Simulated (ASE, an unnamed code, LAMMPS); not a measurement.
# Bare Al-Cu alloy nanowire along [110] (74 atoms): support functions against a reference

Aim: test how closely localised support functions follow the reference on bare Al-Cu alloy nanowire along [110] (74 atoms), and at what cost. A setting counts as converged where the r.m.s. difference of forces stays under 1 % of the r.m.s. force.

Program: the unnamed code. Level of theory: Kohn-Sham DFT, PBE, PAW (set soft_2), plane waves. Results are calculated unless marked as measured.

**1. Set-up**

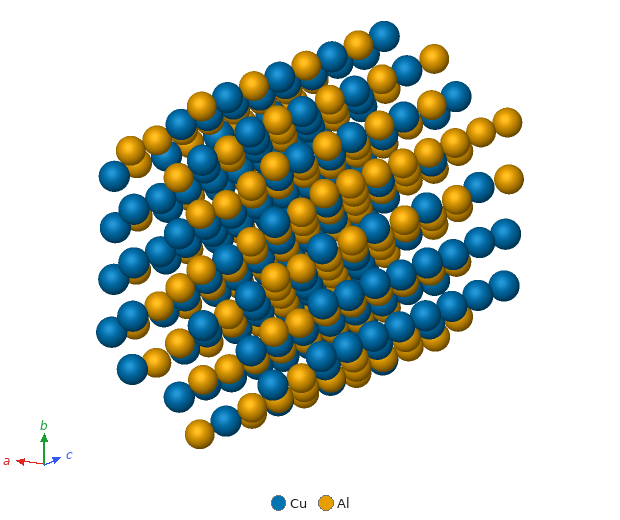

The starting structure, seen at a slant to the c axis (copper blue, aluminium orange). 1×1×4 cells are drawn.

The cell holds 74 atoms: 37 Cu and 37 Al. Cell: a = 21.150 Å, b = 26.183 Å, c = 5.320 Å, α = 90.0°, β = 90.0°, γ = 90.0°. It derives from Al (fcc) and Cu. Hexagon section of size parameter 8.03 Å cut from fcc Al (a = 4.05 Å) along [110], 2 periods, 9 Å of vacuum, 37 atoms Cu at random; minimised with a classical potential (one cell length free). Vacuum lies along a and b. The structure repeats along c.

What the set-up can't give: The cell is under 6 Å thick along one periodic direction, so every atom has periodic images of itself close by, which move with it and show among its neighbours and in g(r). The host structure and its lattice constant were typed by rule, without a check against the phase diagram. Beside vacuum, support functions can miss their usual error bounds without a warning.

**2. The classical run that made the cell**

A minimisation with a classical potential prepares the built cell.

This step: classical potential: EAM (Cai and Ye, Phys. Rev. B 54, 8398 (1996)) (LAMMPS stable Jul 2025 - Update 4).

in.lammps reads:

```
units metal
atom_style atomic
boundary p p p
atom_modify map array
read_data structure.data
pair_style eam/alloy
pair_coeff * * AlCu.eam.alloy Al Cu
thermo_style custom step temp pe press lx ly lz fmax
thermo 200
min_style cg
minimize 0 1e-4 3000 30000
fix box all box/relax z 0.0 vmax 0.001
minimize 0 1e-4 3000 30000
unfix box
minimize 0 1e-4 2000 20000
write_data relaxed.data nocoeff
```

Run with:

```
$ lmp -in in.lammps -log log.lammps -screen none -nocite
```

Numbers of over 12 decimals in the logs are rounded to 6 here.

Output:

```text
LAMMPS (22 Jul 2025 - Update 4)
  74 atoms
   Step          Temp          PotEng         Press            Lx             Ly             Lz            Fmax     
         0   0             -238.92552     -43758.806      21.15          26.182695      5.7275649      0.94703025   
        40   0             -249.2001      -4475.8421      21.15          26.182695      5.7275649      0.007260701  
Minimization stats:
  Stopping criterion = linesearch alpha is zero
  Energy initial, next-to-last, final = 
     -238.925524988014  -249.200102046121  -249.200102046121
[... 14 lines left out ...]
  Iterations, force evaluations = 207 319
   Step          Temp          PotEng         Press            Lx             Ly             Lz            Fmax     
       247   0             -250.48684      32.243189      21.15          26.182695      5.3197648      0.010698873  
       251   0             -250.48699     -28.789943      21.15          26.182695      5.3197648      0.0067380461 
Minimization stats:
  Stopping criterion = linesearch alpha is zero
  Energy initial, next-to-last, final = 
     -250.486836785955  -250.486988590282  -250.486988590282
  Force two-norm initial, final = 0.042188713 0.021934305
  Force max component initial, final = 0.010698873 0.0067380461
  Iterations, force evaluations = 4 39
```

**3. Plane-wave single point**

The first run fixes the reference, at a cutoff of 420 eV.

input.yaml reads:

```yaml
crystal:
  lattice:
    - [21.15, 0.0, 0.0]
    - [0.0, 26.18269, 0.0]
    - [0.0, 0.0, 5.31976]
  atoms:
    - { symbol: Cu, position: [0.23072, 0.35044, 0.28438] }
    - { symbol: Cu, position: [0.23185, 0.34842, 0.79412] }
    - { symbol: Cu, position: [0.2262, 0.44935, 0.28498] }
    - { symbol: Cu, position: [0.22669, 0.44589, 0.78544] }
    - { symbol: Cu, position: [0.22717, 0.55244, 0.27891] }
    - { symbol: Al, position: [0.21747, 0.5491, 0.78229] }
    - { symbol: Al, position: [0.22379, 0.65483, 0.29372] }
    - { symbol: Al, position: [0.22334, 0.6542, 0.7952] }
    - { symbol: Al, position: [0.40744, 0.24077, 0.2849] }
    - { symbol: Al, position: [0.4069, 0.23971, 0.78658] }
    - { symbol: Cu, position: [0.32116, 0.29933, 0.03828] }
    - { symbol: Cu, position: [0.40995, 0.3468, 0.28517] }
    - { symbol: Al, position: [0.31483, 0.29392, 0.53582] }
    - { symbol: Cu, position: [0.4091, 0.34477, 0.78979] }
    - { symbol: Al, position: [0.31934, 0.39837, 0.04079] }
    - { symbol: Cu, position: [0.41267, 0.44835, 0.28766] }
    - { symbol: Al, position: [0.31932, 0.39613, 0.53666] }
    - { symbol: Al, position: [0.41176, 0.44826, 0.78844] }
    - { symbol: Al, position: [0.31443, 0.50078, 0.03363] }
    - { symbol: Al, position: [0.41038, 0.55036, 0.28805] }
    - { symbol: Al, position: [0.31461, 0.49866, 0.53334] }
    - { symbol: Al, position: [0.41056, 0.55287, 0.78849] }
    - { symbol: Cu, position: [0.31652, 0.60362, 0.03879] }
    - { symbol: Al, position: [0.40945, 0.65453, 0.28813] }
    - { symbol: Al, position: [0.31513, 0.60329, 0.54268] }
    - { symbol: Cu, position: [0.40871, 0.65474, 0.79512] }
    - { symbol: Al, position: [0.31677, 0.70797, 0.04423] }
    - { symbol: Cu, position: [0.41377, 0.75472, 0.29265] }
    - { symbol: Cu, position: [0.3216, 0.70427, 0.54498] }
    - { symbol: Al, position: [0.4103, 0.75816, 0.79262] }
    - { symbol: Al, position: [0.50764, 0.19273, 0.03139] }
    - { symbol: Cu, position: [0.5936, 0.2456, 0.28113] }
    - { symbol: Cu, position: [0.50746, 0.19819, 0.53314] }
    - { symbol: Cu, position: [0.59286, 0.24959, 0.78462] }
    - { symbol: Al, position: [0.50014, 0.29475, 0.03641] }
    - { symbol: Al, position: [0.59297, 0.34584, 0.28824] }
    - { symbol: Al, position: [0.50002, 0.29574, 0.53833] }
    - { symbol: Cu, position: [0.59166, 0.34822, 0.79445] }
    - { symbol: Cu, position: [0.49953, 0.39587, 0.03785] }
    - { symbol: Al, position: [0.59226, 0.44927, 0.28876] }
    - { symbol: Al, position: [0.50085, 0.39789, 0.53984] }
    - { symbol: Cu, position: [0.59065, 0.44819, 0.7908] }
    - { symbol: Al, position: [0.50474, 0.49924, 0.03791] }
    - { symbol: Cu, position: [0.59465, 0.55024, 0.29074] }
    - { symbol: Cu, position: [0.50394, 0.50052, 0.53885] }
    - { symbol: Cu, position: [0.59331, 0.5492, 0.78663] }
    - { symbol: Al, position: [0.50646, 0.60368, 0.0367] }
    - { symbol: Al, position: [0.5967, 0.65477, 0.28931] }
    - { symbol: Al, position: [0.50648, 0.60183, 0.54088] }
    - { symbol: Cu, position: [0.59601, 0.654, 0.79219] }
    - { symbol: Cu, position: [0.50217, 0.70457, 0.04033] }
    - { symbol: Cu, position: [0.58985, 0.75481, 0.28934] }
    - { symbol: Al, position: [0.50189, 0.70408, 0.54612] }
    - { symbol: Cu, position: [0.58971, 0.75227, 0.79387] }
    - { symbol: Al, position: [0.50361, 0.80486, 0.03937] }
    - { symbol: Cu, position: [0.50433, 0.8023, 0.5371] }
    - { symbol: Cu, position: [0.68004, 0.30005, 0.02856] }
    - { symbol: Cu, position: [0.76574, 0.35332, 0.27432] }
    - { symbol: Al, position: [0.68578, 0.29277, 0.53167] }
    - { symbol: Al, position: [0.77407, 0.34724, 0.78449] }
    - { symbol: Cu, position: [0.67962, 0.39924, 0.03419] }
    - { symbol: Cu, position: [0.762, 0.45185, 0.28653] }
    - { symbol: Al, position: [0.68071, 0.39832, 0.54695] }
    - { symbol: Al, position: [0.7723, 0.44949, 0.79263] }
    - { symbol: Cu, position: [0.67674, 0.49915, 0.03258] }
    - { symbol: Cu, position: [0.7582, 0.54854, 0.28869] }
    - { symbol: Cu, position: [0.67701, 0.50022, 0.54479] }
    - { symbol: Al, position: [0.76773, 0.54929, 0.78943] }
    - { symbol: Cu, position: [0.67642, 0.59917, 0.03395] }
    - { symbol: Cu, position: [0.76118, 0.64412, 0.29004] }
    - { symbol: Cu, position: [0.67654, 0.59982, 0.54551] }
    - { symbol: Al, position: [0.7698, 0.64864, 0.79023] }
    - { symbol: Al, position: [0.68557, 0.70766, 0.03964] }
    - { symbol: Al, position: [0.68512, 0.7078, 0.542] }
kpoints:
  mp_grid: { grid: [1, 1, 4] }
hamiltonian:
  xc: pbe
scf:
  occupations: { method: fermi_dirac, width: 0.1 }
output:
  forces: true
  populations: intrinsic
  dos:
    method: { smearing: { sigma: 0.08 } }
    de: 0.1
    projected: { site_lists: { Al: [Al], Cu: [Cu] } }
  eigenvalues: true
  write_density: true
  write_potential: true
  volumetric_format: npy
```

Run with:

```
$ dft run input.yaml --threads 8 --pin off --max-ram 15872MiB --backend cpu --events-out ev --progress --plain --runs-dir out
```

Output:

```text
Engine: dft, x86_64-unknown-linux-gnu
Pseudopotentials: kind: paw
Pseudopotential: Cu, paw, valence charge 19, recommended cutoff 420 eV (normal), Cu.paw
Pseudopotential: Al, paw, valence charge 3, recommended cutoff 420 eV (normal), Al.paw
[... 5 lines on functional and potentials left out ...]
Crystal: 74 atoms, lattice volume = 2945.891 Å³
Basis set: ecut = 420 eV, 57525 PW (Γ), exchange–correlation on 288×360×72 points (8 copies of the dense FFT grid, shifted against one another)
Bands: 489, of which v1, the nominal top of the filled ones, is band 407 counted from 1 (406 counted from 0)
Symmetry: 1 space group operations
Space group: P1 (ITA 1), of the structure as read, at distance tolerance 1.4e-4 Å
k-points: 3 of 4 (time reversal used)
[... 5 lines on functional and potentials left out ...]
Initial density: superposition of atomic densities (neutral atoms: chi_scale 0, normalization atom), corrected by the library's trained network
Initial wavefunctions: pseudopotential atomic-orbital guess
Functional: x = pbe(κ = 0.804, μ = 0.219515), c = pbe(β = 0.066725)
SCF iter   1: F=—  HF=-265007.667143 eV  |F-HF|=—  |Δ(HF+E_count)|=         —  Δρ=3.46e-3  dr2=3.97e0  ethr=1.77e-3  ⟨swp⟩=8.3  Hψ=6407  notcnv=0  defer=85
preconditioner: auto → LDOS  [metal: Δε(μ)=0.026 eV  Ē_g=6.263 eV  σ=0.100 eV  W_gap=0.06  n_scr=518 (ndim 8)  ℏωp=15.6 eV  f_vac=0.579  D(μ)=28.17/eV (n_scr^D=108)  β→1.0]
SCF iter   2: F=—  HF=-265007.689048 eV  |F-HF|=—  |Δ(HF+E_count)|=   2.19e-2  Δρ=5.11e-3  dr2=5.16e-1  ethr=4.88e-4  ⟨swp⟩=2.3  Hψ=2036  notcnv=0  defer=103
SCF iter   3: F=—  HF=-265007.613593 eV  |F-HF|=—  |Δ(HF+E_count)|=   7.55e-2  Δρ=1.37e-3  dr2=5.73e-2  ethr=6.34e-5  ⟨swp⟩=2.0  Hψ=2367  notcnv=0  defer=103
SCF iter   4: F=—  HF=-265007.609695 eV  |F-HF|=—  |Δ(HF+E_count)|=   3.90e-3  Δρ=5.89e-4  dr2=1.04e-2  ethr=7.04e-6  ⟨swp⟩=2.3  Hψ=2518  notcnv=0  defer=103
SCF iter   5: F=—  HF=-265007.610155 eV  |F-HF|=—  |Δ(HF+E_count)|=   4.60e-4  Δρ=5.16e-4  dr2=5.73e-3  ethr=1.28e-6  ⟨swp⟩=2.7  Hψ=2589  notcnv=0  defer=103
SCF iter   6: F=—  HF=-265007.609522 eV  |F-HF|=—  |Δ(HF+E_count)|=   6.34e-4  Δρ=9.27e-5  dr2=2.56e-4  ethr=7.04e-7  ⟨swp⟩=2.0  Hψ=2024  notcnv=0  defer=103
SCF iter   7: F=—  HF=-265007.609565 eV  |F-HF|=—  |Δ(HF+E_count)|=   4.31e-5  Δρ=5.18e-5  dr2=7.09e-5  ethr=3.14e-8  ⟨swp⟩=2.0  Hψ=2593  notcnv=0  defer=103
SCF iter   8: F=—  HF=-265007.610780 eV  |F-HF|=—  |Δ(HF+E_count)|=   1.22e-3  Δρ=2.46e-5  dr2=1.56e-5  ethr=8.70e-9  ⟨swp⟩=2.0  Hψ=2249  notcnv=0  defer=99
SCF iter   9: F=—  HF=-265007.610786 eV  |F-HF|=—  |Δ(HF+E_count)|=   6.18e-6  Δρ=9.02e-6  dr2=1.71e-6  ethr=1.92e-9  ⟨swp⟩=2.0  Hψ=2460  notcnv=0  defer=99
SCF iter  10: F=—  HF=-265007.610789 eV  |F-HF|=—  |Δ(HF+E_count)|=   2.30e-6  Δρ=5.51e-6  dr2=6.62e-7  ethr=2.10e-10  ⟨swp⟩=3.7  Hψ=3119  notcnv=0  defer=99
SCF iter  11: F=—  HF=-265007.610789 eV  |F-HF|=—  |Δ(HF+E_count)|=   3.76e-7  Δρ=1.82e-6  dr2=1.27e-7  ethr=8.13e-11  ⟨swp⟩=2.0  Hψ=2558  notcnv=0  defer=99
SCF iter  12: F=-265007.610789 eV  HF=-265007.610789 eV  |F-HF|=9.32e-8  |Δ(HF+E_count)|=   3.63e-7  Δρ=7.66e-7  dr2=2.53e-8  ethr=1.23e-11  ⟨swp⟩=24.3  Hψ=12226  notcnv=0
SCF 1 converged in 12 iterations: F = -265007.610789 eV  dr2 = 2.53e-8
  greatest PAW one-centre occupation: 1.000 electrons in one spin orbital (limit 2), on the Cu atom at site 0 (counted from 0), in its partial waves of l = 0
WARN: The output density's exchange-correlation potential varies sharply where the density is thin. Do not read a vacuum level from v_tot or v_xc, or from such a field of the output density. On a cell that repeats whose density bears no net charge and no dipole along the vacuum's axis use v_es (v_loc + v_h of the components); [...]
SCF converged after 12 iterations
Free energy (F): -265007.610789 eV
Harris-Foulkes:  -265007.610789 eV  (|F-HF|=9.32e-8)
Internal energy: -265006.671620 eV  (E = F + TS)
E sigma→0 (E₀):  -265007.141205 eV
Entropy (-TS):   -0.939170 eV (-12.691 meV/atom)
Fermi energy:    1.376304 eV
--- Per-component energies (eV) ---
  E_band       = -24625.126907
  E_kinetic    = 11903.307716
  E_local      = -1051668.986836  (includes V_loc(G=0)·N_el)
  E_nonlocal   = 14819.881919
  E_hartree    = 511257.720002
  E_xc         = -4748.411723
  E_vxc        = -5298.381647  (∫ρ·V_xc dr)
  E_paw        = -78840.568602  (= ΣΔE_a)
  E_vpaw       = -16896.374774  (= ΣTr[D̂ρ^β])
  E_aug_tail   = 0.010018  (compensation charges beyond the density's cutoff)
  E_ewald      = 332270.375886
  E_smearing   = -0.939170  (= −TS)
  E_closure    = 0.000000  (closes the sum)
  Σ components = -265007.610789   (vs F -265007.610789, Δ=0.00e0)
--- Forces (eV/Å), atoms counted from 1 ---
  atom   1  Cu     0.66109516     0.10162348     0.06742819
  atom   2  Cu     0.59464952     0.08714631    -0.09448587
  atom   3  Cu     0.54343618     0.03449240    -0.00366493
  atom   4  Cu     0.50500483     0.21378012    -0.00136438
  atom   5  Cu     0.44010086    -0.05740278     0.11285245
  atom   6  Al    -0.24848293    -0.09743750     0.05239054
  atom   7  Al    -0.05325992    -0.13584616    -0.05896382
  atom   8  Al    -0.06662195     0.20351898     0.06964176
  atom   9  Al    -0.17469209    -0.03552873    -0.06519116
  atom  10  Al    -0.10093321    -0.02219768     0.04660302
  atom  11  Cu     0.06944492    -0.39899043     0.02624714
  atom  12  Cu     0.02497554    -0.01300744     0.20337228
  atom  13  Al    -0.23987691    -0.08570358    -0.00053386
  atom  14  Cu     0.09927079     0.21616083    -0.20618142
[...]
atom  73  Al    -0.07884739     0.21016682     0.02220075
  atom  74  Al    -0.04681418     0.16823245    -0.02877930
  max |Σ_I F_I| component: 4.93e-5 eV/Å
--- Band table (eV) ---
  k-point 0: bands = ["-112.0336", "-111.9823", "-111.9271", "-111.9041", [... 473 levels ...], "5.6597", "5.6980", "5.7449", "5.7653", "5.8529", "5.8631", "5.8747", "5.9092", "5.9555", "5.9974", "6.0044", "6.1222"]
  k-point 1: bands = ["-112.0336", "-111.9823", "-111.9271", "-111.9041", [... 473 levels ...], "5.9229", "5.9581", "6.0297", "6.0347", "6.0713", "6.1105", "6.1585", "6.1960", "6.2512", "6.2843", "6.3359", "6.3916"]
  k-point 2: bands = ["-112.0336", "-111.9823", "-111.9271", "-111.9041", [... 473 levels ...], "6.1147", "6.1567", "6.2328", "6.2834", "6.3009", "6.3650", "6.3774", "6.4090", "6.4346", "6.4894", "6.5185", "6.5994"]
--- intrinsic populations: 74 sites ---
  site symbol       q [e]
     0     Cu     18.6558
     1     Cu     18.6877
     2     Cu     18.6315
[...]
73     Al      3.4051
  spilling = 0.000000 (of n_electrons = 814.000000)
```

The job ended after 67 s (8 threads of AMD EPYC 9R45, shared host; peak memory 7.8 GiB).

In the SCF lines HF is the Harris–Foulkes energy and dr2 the Hartree energy of the density residual, in eV; the loop may stop once dr2 is under the threshold and the program's other checks hold. Hψ counts applications of the Hamiltonian.

The program notes that it cut back its work space to fit the memory limit and the exchange-correlation potential is rough where the density is thin.

Numbers from this run:

| Item | Value |
| --- | --- |
| free energy | -265007.6108 eV |
| free energy per atom | -3581.1839 eV/atom |
| SCF cycles | 12 |
| r.m.s. force component | 0.2106 eV/Å |
| longest force | 0.7206 eV/Å |
| Fermi energy | 1.376 eV |
| levels partly filled by over 2 per cent | 31 |

Neighbours are counted within 3.18 Å (Al-Al), 3.18 Å (Al-Cu), 3.18 Å (Cu-Cu).

Length of the force by element and coordination:

```tsv
element	coordination	atoms	mean length of the force (eV/Å)	spread	least	most
Al	all	37	0.314	0.167	0.0775	0.721
Al	7	6	0.276	0.135	0.0775	0.438
Al	8	3	0.221	0.0393	0.176	0.272
Al	9	8	0.260	0.111	0.113	0.468
Al	12	20	0.361	0.189	0.0853	0.721
Cu	all	37	0.340	0.155	0.0701	0.672
Cu	7	6	0.550	0.0723	0.471	0.672
Cu	8	5	0.364	0.195	0.0701	0.548
Cu	9	8	0.238	0.0858	0.112	0.406
Cu	12	18	0.309	0.116	0.172	0.573
```

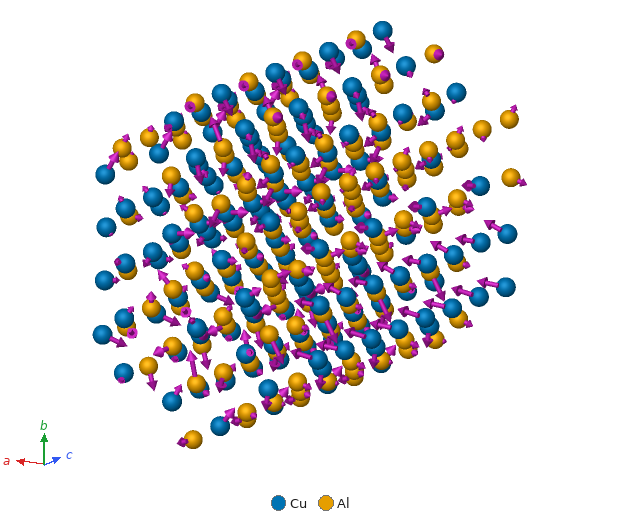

Forces as arrows; the longest in the cell is 0.721 eV/Å. 1×1×4 cells are drawn.

Density of states as counts of states in windows of 1 eV (from the Fermi level), total and the larger projections:

```tsv
from (eV)	to (eV)	total	Cu d	Al p	Al s	Cu s
-14	-11	0.0	0.0	0.0	0.0	0.0
-11	-10	2.5	0.0	0.6	1.2	0.8
-10	-9	6.9	0.1	2.3	2.8	1.7
-9	-8	9.9	0.2	4.0	3.6	2.0
-8	-7	12.8	0.7	5.6	4.2	2.1
-7	-6	15.5	1.9	6.8	4.3	2.4
-6	-5	24.5	7.3	8.5	5.0	3.4
-5	-4	64.7	46.2	10.1	3.6	4.2
-4	-3	161.1	144.4	10.7	2.5	2.5
-3	-2	153.8	137.8	9.8	2.9	2.3
-2	-1	38.2	17.0	12.9	3.8	3.2
-1	0	29.2	5.4	14.6	3.8	3.5
0	1	26.4	2.8	12.8	4.2	4.0
1	2	27.8	1.8	12.6	4.3	4.7
2	3	31.3	1.3	13.5	4.8	5.0
3	4	35.6	0.9	13.4	4.5	5.5
```

The curve was stored every 0.10 eV, coarse against its broadening of 0.08 eV, so these counts are rough.

The stored curve holds about 519 of the 814 electrons; the rest, give or take the few that broadening carries across the Fermi level, lie in deeper levels below its range.

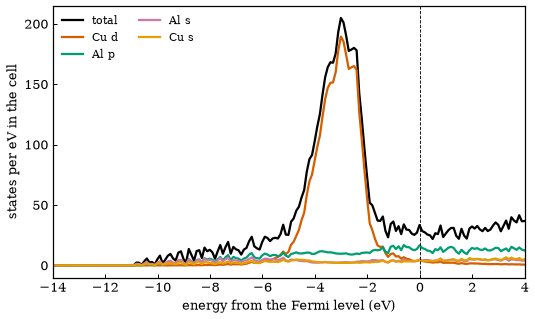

Total and projected density of states, with the broadening of the input.

The levels nearest the highest filled one (over half full), pooled over k-points and spins:

```tsv
level less the highest filled one (eV)	occupation
-0.0924	1.48
-0.0419	1.27
-0.0409	1.26
-0.0272	1.20
-0.0257	1.19
0	1.06
0.0137	0.994
0.038	0.873
0.0399	0.864
0.085	0.653
0.119	0.511
0.120	0.507
```

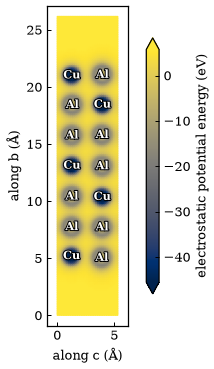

Electrostatic potential energy in the cb plane at fractional x = 0.500, with atoms of Al and Cu within 0.2 Å of it. With pseudopotentials it is smooth inside the atoms' cores, unlike the true potential. The map starts off the cell's origin, so that atoms lie inside it.

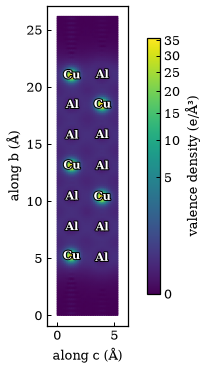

Valence density in the cb plane at fractional x = 0.500, with atoms of Al and Cu within 0.2 Å of it. It is the smooth field of the valence electrons, not physical close to the nuclei. The map starts off the cell's origin, so that atoms lie inside it. The colour scale is stretched toward low values.

Forces differ by site in this geometry: Cu atoms with 7 neighbours bear 0.55 eV/Å on average, against 0.31 eV/Å for those with 12. Within 0.4 eV of the Fermi level the largest share is Al p (54 % of the projected weight).

(Part 1 of 2 ends here.)

[Logs are printed without paths, hosts, clocks, repeated set-up lines and the standing remarks that a program may print on its own settings, such as how far it seeks lower states.]

[Hosts, paths, dates, database ids (printed as entryN), source tags and the programs' standing remarks are cut or masked in the printed files.]
